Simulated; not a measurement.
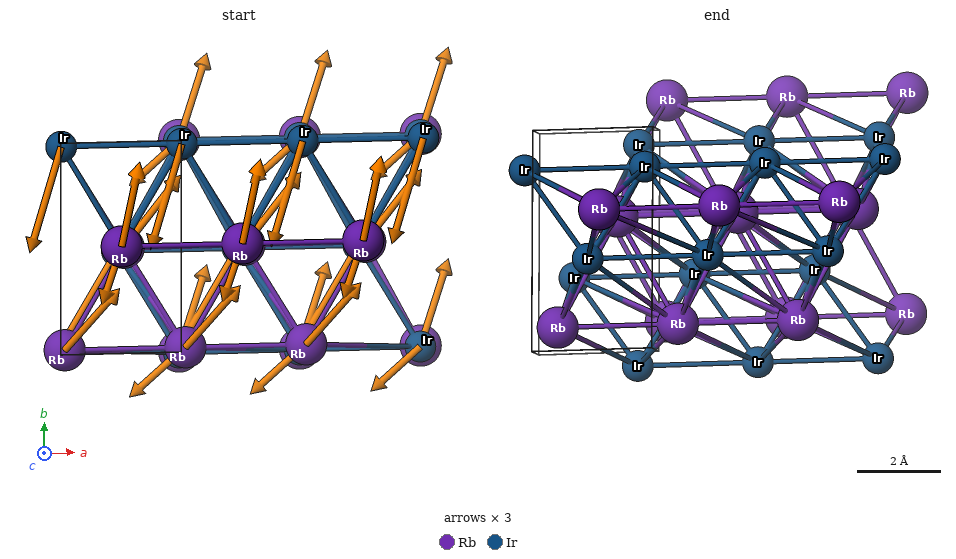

The structure of a crystal of RbIr (a generated structure, set up in P1) (coarse preliminary run) before (left) and after (right) a relaxation, at one scale. The orange arrows give the displacements (the part carried along by the change of the cell is left out), magnified 3 times.

Style: ball-and-stick. Shown: the cell of the calculation, repeated 3 × 1 × 1 with one cell outlined, along the c axis.

Computed with an electronic-structure code, DFT PBE, scalar-relativistic, plane waves, PAW. (plane-wave cutoff 420 eV; k-point mesh 8 × 4 × 2; occupations gaussian; smearing width 0.2 eV; no spin polarisation; cell and atoms relaxed; force threshold 0.025 eV/Å; at most 60 steps)

### What changed between the two?

The run was cut off at its time limit before the relaxation converged, so the last structure is only a point on the way. The energy falls by 2.303 eV per cell of the calculation in 6 geometry steps. Largest force component: 1.1 eV/Å at the start, 0.33 eV/Å at the end. Pressure: −2.62 GPa at the start and 1.64 GPa at the end. The atom that moves furthest relative to the cell is an Ir atom (0.91 Å along [−1 −1 0]). By element the largest moves are Ir 0.91 Å, Rb 0.78 Å. The drawn cell changes as follows: a 2.926 → 2.912 Å (−0.5 %), b 5.127 → 5.357 Å (+4.5 %), c 12.426 → 11.486 Å (−7.6 %), α 89.7° → 89.0°, β 90.2° → 91.8°, γ 88.6° → 87.9°; the volume changes by −4.0 %. Among the contacts that change: Ir–Rb 4.276 → 3.204 Å, Ir–Rb 4.217 → 3.174 Å, Ir–Rb 4.354 → 3.326 Å, Ir–Rb 4.254 → 3.262 Å. New bonds form: Ir–Rb (4.12 → 3.35 Å), Ir–Rb (4.15 → 3.32 Å), Ir–Rb (4.22 → 3.17 Å), Ir–Rb (4.25 → 3.26 Å). The space group stays P1 (No. 1). The run took 9.3 min on 1 thread of Arm Neoverse N1, on a shared host, peak memory 0.61 GiB.
